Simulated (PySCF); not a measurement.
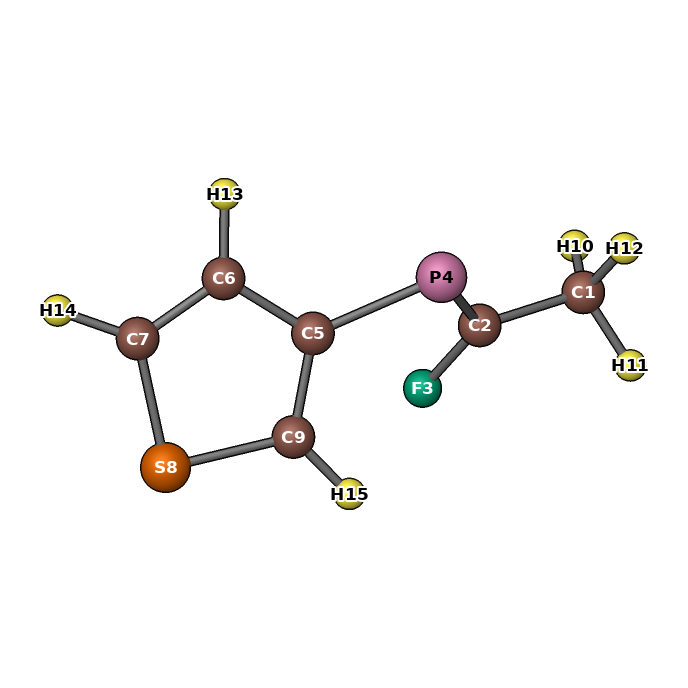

The questions are on isotropic NMR shieldings of the C atoms. Geometry: a frame of a GFN2-xTB molecular-dynamics simulation, not a minimum. Properties computed with GIAO PBE0/pcSseg-1 NMR shielding, non-relativistic, gas phase (PySCF 2.14.0).

**Which C atom is the most shielded (lowest chemical shift)?**

C1 (157.4 ppm).

**Which C atom is the least shielded (highest chemical shift)?**

C2 (−39.9 ppm).

**How wide is the range of C shifts?**

197.3 ppm.

Give the isotropic NMR shieldings of the C atoms atom by atom.

```csv
atom,σ (ppm)
C1,157.4
C2,−39.9
C5,48.9
C6,53.1
C7,50.4
C9,44.6
```

Timing: the PBE0/pcSseg-1 NMR shielding run behind this (15 atoms in its input) took 84 s of wall time on one thread (processor not recorded).
